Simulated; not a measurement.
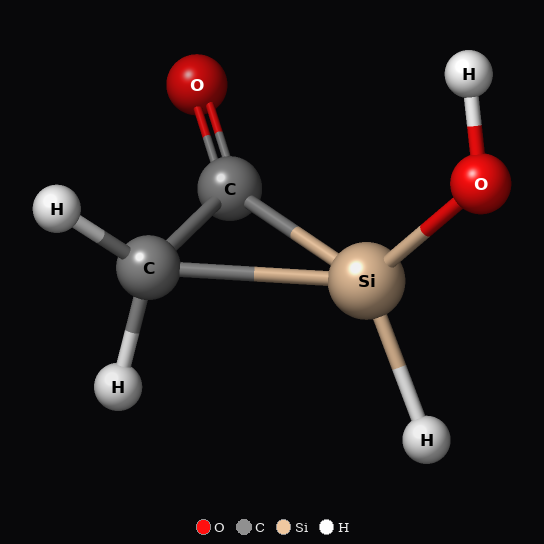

The picture shows the input geometry.

Input file:

```yaml
crystal:
  periodic: [false, false, false]
  atoms:
    - {symbol: O, position_ang: [0.858961, -1.781221, 1.257297]}
    - {symbol: C, position_ang: [0.541212, -1.035535, 0.376187]}
    - {symbol: C, position_ang: [1.123483, 0.228842, -0.178333]}
    - {symbol: Si, position_ang: [-0.741233, 0.027339, -0.461894]}
    - {symbol: O, position_ang: [-1.935422, 0.800768, 0.340856]}
    - {symbol: H, position_ang: [1.505770, 0.090699, -1.197393]}
    - {symbol: H, position_ang: [1.785434, 0.840600, 0.431908]}
    - {symbol: H, position_ang: [-1.130726, -0.021103, -1.885403]}
    - {symbol: H, position_ang: [-1.918879, 0.803211, 1.299675]}
basis:
  gaussian: {orbitals: "6-31G*"}
hamiltonian: {xc: {name: PBE}}
md: {timestep: 1 fs, n_steps: 50, ensemble: nvt_langevin, temperature: 1500, initial_velocities: maxwell_boltzmann, friction: 0.01, seed: 735}
```

It was started with:

```sh
dft run in.yaml --threads 2 --pin off --events-out ev --progress --plain --max-ram 4352MiB
```

Result (its end):

```
mean field -14096.90209252 eV, -518.0515966766 hartree, gradient 2.9e-5 eV, S^2 0.000000; 1 other end points of the search recorded, 0 dependent functions left out
the calculation of the forces begins
reference -14096.90212188 eV, -518.0515977557 hartree; 23, 23 occupied and 64, 64 virtual orbitals, 978 factors
md step    50: t =    50.00 fs  T =  1167.7 K  F+E_penalty+E_count = -14096.90209252 eV  E_kin = 1.358426 eV  (31 SCF iters)
Total energy: -14096.90212188 eV, -518.0515977557 hartree
Atom 0 at     1.113584    -1.795960     1.301467 Å, force     1.428167    -3.559947     3.332388 eV/Å
Atom 1 at     0.756091    -1.100846     0.447842 Å, force    -2.248666     2.434083    -1.646717 eV/Å
Atom 2 at     1.015179     0.269667     0.149004 Å, force     0.986677     3.086143     2.101746 eV/Å
Atom 3 at    -0.890845    -0.108196    -0.272062 Å, force     3.682833    -2.625811    -0.646443 eV/Å
Atom 4 at    -2.178689     0.793252    -0.081445 Å, force    -3.489457     1.842144     2.255226 eV/Å
Atom 5 at     1.330036     0.453638    -0.846478 Å, force     0.567494     0.675553    -1.017294 eV/Å
Atom 6 at     1.544192     1.002433     0.936491 Å, force    -0.628642    -1.934015    -1.366748 eV/Å
Atom 7 at    -0.366521     0.090750    -1.603863 Å, force    -0.959760     0.010983    -1.514566 eV/Å
Atom 8 at    -2.633589     0.764954     0.826132 Å, force     0.661353     0.070867    -1.497592 eV/Å
Dipole moment:    -0.251265     0.399115     0.160706 e Å
```

The run converged.

Time and hardware: the calculation behind this (9 atoms in its input) took 72 s of wall time on 2 threads of Arm Neoverse V1. The host was shared with other jobs. The program was a development build.
